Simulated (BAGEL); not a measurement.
# C3H4NS+ (SMILES CS[c+]1cn1): B3LYP/cc-pVDZ (density fitting with qzvpp-jkfit)

Aim: the energy change on altering one bond length of C3H4NS+ at B3LYP/cc-pVDZ (density fitting with qzvpp-jkfit), from 2 runs. 

The results are computed with BAGEL 1.2.2.

2 further runs of the same task are left out: 2 that didn't finish.

## 1. The structure to begin with

C3H4NS+: 9 atoms, total charge +1, spin state singlet. As SMILES, `CS[c+]1cn1`. The shape is that of a GFN2-xTB optimisation. This is one conformer, not always the lowest.

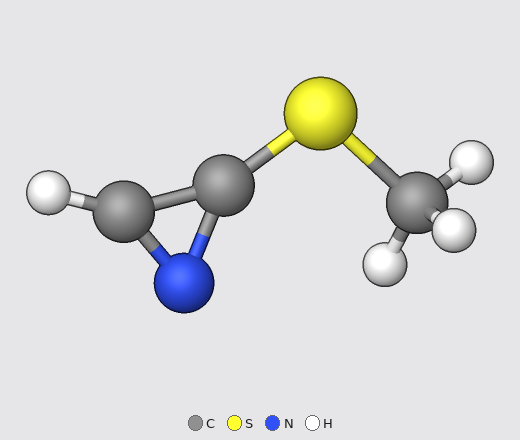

Viewed from a chosen angle; carbon grey, sulfur yellow, nitrogen blue, hydrogen white.

## 2. A single-point energy at B3LYP/cc-pVDZ (density fitting with qzvpp-jkfit)

The input, job.json:

```json
{ "bagel" : [

{
  "title" : "molecule",
  "basis" : "cc-pvdz.json",
  "df_basis" : "qzvpp-jkfit",
  "angstrom" : "true",
  "geometry" : [
    { "atom" : "C", "xyz" : [    1.694570,    0.149120,    0.197350 ] },
    { "atom" : "S", "xyz" : [    0.270580,   -0.355140,    1.201770 ] },
    { "atom" : "C", "xyz" : [   -0.954490,   -0.179820,    0.157030 ] },
    { "atom" : "C", "xyz" : [   -2.272990,   -0.185580,   -0.307680 ] },
    { "atom" : "N", "xyz" : [   -1.362100,    0.204970,   -1.130790 ] },
    { "atom" : "H", "xyz" : [    1.402320,    0.905030,   -0.524710 ] },
    { "atom" : "H", "xyz" : [    2.439970,    0.546990,    0.881930 ] },
    { "atom" : "H", "xyz" : [    2.099430,   -0.724940,   -0.307160 ] },
    { "atom" : "H", "xyz" : [   -3.317290,   -0.360610,   -0.167730 ] }
  ]
},
{
  "title" : "ks",
  "xc_func" : "b3lyp",
  "charge" : 1
},
{
  "title" : "print",
  "file" : "orbitals.molden",
  "orbitals" : "true"
}

]}
```

The basis set cc-pVDZ is read from a file made from the Basis Set Exchange's data (not shown).

Run with:

```
$ BAGEL_NUM_THREADS=1 BAGEL job.json > job.out
```

Standard output:

```text
* using 1 threads per process

  ===============================================================
  ===============================================================

  *** Geometry ***

  { "atom" : "C", "xyz" : [      3.202273,      0.281796,      0.372937 ] },
  { "atom" : "S", "xyz" : [      0.511322,     -0.671117,      2.271016 ] },
  { "atom" : "C", "xyz" : [     -1.803725,     -0.339811,      0.296744 ] },
  { "atom" : "C", "xyz" : [     -4.295329,     -0.350695,     -0.581431 ] },
  { "atom" : "N", "xyz" : [     -2.573996,      0.387337,     -2.136883 ] },
  { "atom" : "H", "xyz" : [      2.650001,      1.710259,     -0.991558 ] },
  { "atom" : "H", "xyz" : [      4.610875,      1.033661,      1.666606 ] },
  { "atom" : "H", "xyz" : [      3.967348,     -1.369938,     -0.580448 ] },
  { "atom" : "H", "xyz" : [     -6.268770,     -0.681454,     -0.316964 ] },

  Number of auxiliary basis functions:      502

  Since a DF basis is specified, we compute 2- and 3-index integrals:
    o Being stored without compression. Storage requirement is 0.035 GB

  Number of basis functions:       94
  Number of electrons      :       45

    * METHOD: MOLECULE                             0.35

  *** Kohn-Sham DFT ***

    * Removing 17295 points whose weight is below 1.00e-10
    * Grid points: 116859

  === Nuclear Repulsion ===
   199.9454215228

       - DIIS with orbital gradients will be used.

  === KS iteration (b3lyp / cc-pvdz.json) ===
      0       -534.68828882          0.12026936           0.63
      1       -501.17881249          0.15454473           0.55
      2       -517.16502435          0.13110666           0.49
      3       -508.78000996          0.19319962           0.56
      4       -559.29845766          0.08755576           0.44
      5       -566.30566253          0.06491183           0.40
      6       -569.20443717          0.01343808           0.43
      7       -569.17541145          0.01441805           0.42
      8       -569.30096212          0.00503927           0.48
      9       -569.31526980          0.00174394           0.49
     10       -569.31758275          0.00028562           0.53
     11       -569.31760929          0.00021147           0.60
     12       -569.31763615          0.00002769           0.60
     13       -569.31763668          0.00001428           0.61
     14       -569.31763674          0.00001133           0.63
     15       -569.31763681          0.00000349           0.54
     16       -569.31763682          0.00000137           0.51
     17       -569.31763682          0.00000045           0.51
     18       -569.31763682          0.00000028           0.51
     19       -569.31763682          0.00000016           0.50
     20       -569.31763682          0.00000007           0.46
     21       -569.31763682          0.00000005           0.53
     22       -569.31763682          0.00000001           0.50
     23       -569.31763682          0.00000000           0.49
    * SCF iteration converged.

    * Permanent dipole moment:
           (    0.637646,     0.118787,    -0.096189) a.u.

    * METHOD: KS                                  13.13

    * METHOD: PRINT                                0.01

  ===============================================================
```

Run time: 14 s. Hardware: 1 thread of Intel Xeon 6975P-C (Granite Rapids), shared host; peak memory 0.5 GiB.

## 3. The distorted shape

The input, calc.json:

```json
{ "bagel": [

{
  "title": "molecule",
  "basis": "cc-pvdz.json",
  "df_basis": "qzvpp-jkfit",
  "angstrom": "true",
  "geometry": [
    { "atom": "C", "xyz": [    1.098270,   -0.169165,   -0.350295 ] },
    { "atom": "S", "xyz": [   -0.325720,   -0.673425,    0.654125 ] },
    { "atom": "C", "xyz": [   -1.550790,   -0.498105,   -0.390615 ] },
    { "atom": "C", "xyz": [   -2.869290,   -0.503865,   -0.855325 ] },
    { "atom": "N", "xyz": [   -1.958400,   -0.113315,   -1.678435 ] },
    { "atom": "H", "xyz": [    0.806020,    0.586745,   -1.072355 ] },
    { "atom": "H", "xyz": [    2.439970,    0.546990,    0.881930 ] },
    { "atom": "H", "xyz": [    1.503130,   -1.043225,   -0.854805 ] },
    { "atom": "H", "xyz": [   -3.913590,   -0.678895,   -0.715375 ] }
  ]
},
{
  "title": "ks",
  "xc_func": "b3lyp",
  "charge": 1
},
{
  "title": "print",
  "file": "orbitals.molden",
  "orbitals": "true"
}

]}
```

The basis set cc-pVDZ is read from a file made from the Basis Set Exchange's data (not shown).

Run with:

```
$ BAGEL_NUM_THREADS=1 BAGEL calc.json > calc.out
```

Standard output:

```text
* using 1 threads per process

  ===============================================================
  ===============================================================

  *** Geometry ***

  { "atom" : "C", "xyz" : [      2.075430,     -0.319676,     -0.661962 ] },
  { "atom" : "S", "xyz" : [     -0.615522,     -1.272589,      1.236117 ] },
  { "atom" : "C", "xyz" : [     -2.930568,     -0.941282,     -0.738155 ] },
  { "atom" : "C", "xyz" : [     -5.422172,     -0.952167,     -1.616330 ] },
  { "atom" : "N", "xyz" : [     -3.700840,     -0.214134,     -3.171782 ] },
  { "atom" : "H", "xyz" : [      1.523157,      1.108787,     -2.026457 ] },
  { "atom" : "H", "xyz" : [      4.610875,      1.033661,      1.666606 ] },
  { "atom" : "H", "xyz" : [      2.840504,     -1.971410,     -1.615347 ] },
  { "atom" : "H", "xyz" : [     -7.395613,     -1.282926,     -1.351863 ] },

  Number of auxiliary basis functions:      502

  Since a DF basis is specified, we compute 2- and 3-index integrals:
    o Being stored without compression. Storage requirement is 0.035 GB

  Number of basis functions:       94
  Number of electrons      :       45

    * METHOD: MOLECULE                             0.20

  *** Kohn-Sham DFT ***

    * Removing 16484 points whose weight is below 1.00e-10
    * Grid points: 117670

  === Nuclear Repulsion ===
   197.2978895283

       - DIIS with orbital gradients will be used.

  === KS iteration (b3lyp / cc-pvdz.json) ===
      0       -534.65877335          0.11996093           0.39
      1       -504.28857708          0.14425434           0.45
      2       -518.25211976          0.13043320           0.39
      3       -513.64622137          0.21932762           0.40
      4       -564.25969728          0.05767691           0.40
      5       -562.86055323          0.08262189           0.43
      6       -568.75159302          0.02288927           0.39
      7       -566.35266093          0.04928321           0.40
      8       -568.89053867          0.01973204           0.38
      9       -569.15642518          0.00666610           0.38
     10       -569.18954325          0.00159981           0.38
     11       -569.19083172          0.00061157           0.39
     12       -569.19109002          0.00018478           0.39
     13       -569.19111643          0.00004459           0.40
     14       -569.19111782          0.00001744           0.38
     15       -569.19111798          0.00000911           0.37
     16       -569.19111803          0.00000416           0.37
     17       -569.19111804          0.00000127           0.40
     18       -569.19111805          0.00000021           0.41
     19       -569.19111805          0.00000009           0.39
     20       -569.19111805          0.00000003           0.41
     21       -569.19111805          0.00000001           0.41
     22       -569.19111805          0.00000001           0.39
    * SCF iteration converged.

    * Permanent dipole moment:
           (    0.590704,     0.090929,    -0.144003) a.u.

    * METHOD: KS                                   9.77

    * METHOD: PRINT                                0.01

  ===============================================================
```

Wall time 11 s (1 thread of Intel Xeon 6975P-C (Granite Rapids), shared host); peak memory 0.51 GiB.

## 4. Outcome

Level: B3LYP/cc-pVDZ (density fitting with qzvpp-jkfit).

| quantity | value |
| --- | --- |
| first shape: total energy | -569.31764 Eh |
| first shape: HOMO energy | -13.86 eV |
| first shape: LUMO energy | -7.81 eV |
| first shape: HOMO–LUMO gap | 6.05 eV |
| distorted shape: total energy | -569.19112 Eh |
| distorted shape: HOMO energy | -13.05 eV |
| distorted shape: LUMO energy | -7.82 eV |
| distorted shape: HOMO–LUMO gap | 5.23 eV |
| energy change with the C1–H7 bond stretched from 1.087 to 1.957 Å | 3.443 eV |

With the C1–H7 bond stretched from 1.087 to 1.957 Å the energy rises by 3.44 eV (332 kJ/mol). The first shape isn't relaxed at this level, so the change isn't measured from a minimum.
